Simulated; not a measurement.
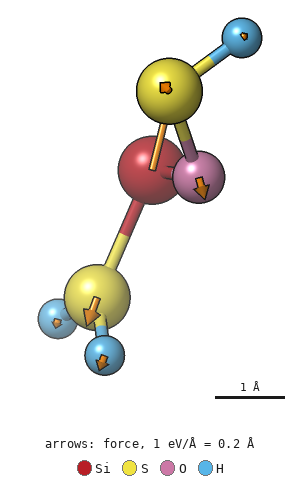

Starting geometry of SiH3S2O (charge +1) with the computed forces as orange arrows. The picture is a ball-and-stick view, seen from a free direction.

It is one of the separated reactants of a reaction.

Computed with RKS PBE-D4/def2-SVP. Settings: force threshold 0.03 eV/Å; at most 250 steps.

> Is this structure relaxed? If not, where do the atoms go?

It isn't relaxed: the largest force vector, on the Si atom, is 5.13 eV/Å. The final displacements have little in common with the starting forces (cosine between the two patterns 0.17). After 18 accepted moves (19 points after the start) the energy has fallen by 1.629 eV. Largest force component: 4.3 eV/Å at the start, 0.01 eV/Å at the end. The line search rejected the trial step at point 12 of the run. The forces were under the threshold at step 10, but the run went on from there. The largest move after the best rigid fit is that of an H atom, 0.67 Å. By element the largest moves are H 0.67 Å, O 0.62 Å, Si 0.61 Å, S 0.57 Å. Near-neighbour distances that change, for instance: S–Si 2.037 → 2.605 Å, O–S 1.694 → 1.758 Å, O–Si 1.654 → 1.682 Å, H–S 1.349 → 1.371 Å. Bond angles that change, for instance: H–S–H 125.0° → 94.2°, Si–O–S 114.4° → 101.6°.

Timing: the run behind this (7 atoms in its input) took 23 s of wall time on 2 threads of Arm Neoverse V2. The command was `dft run in.yaml --threads 2 --pin off --events-out ev --progress --plain --max-ram 4352MiB`. The host was shared with other jobs. The program was a development build.
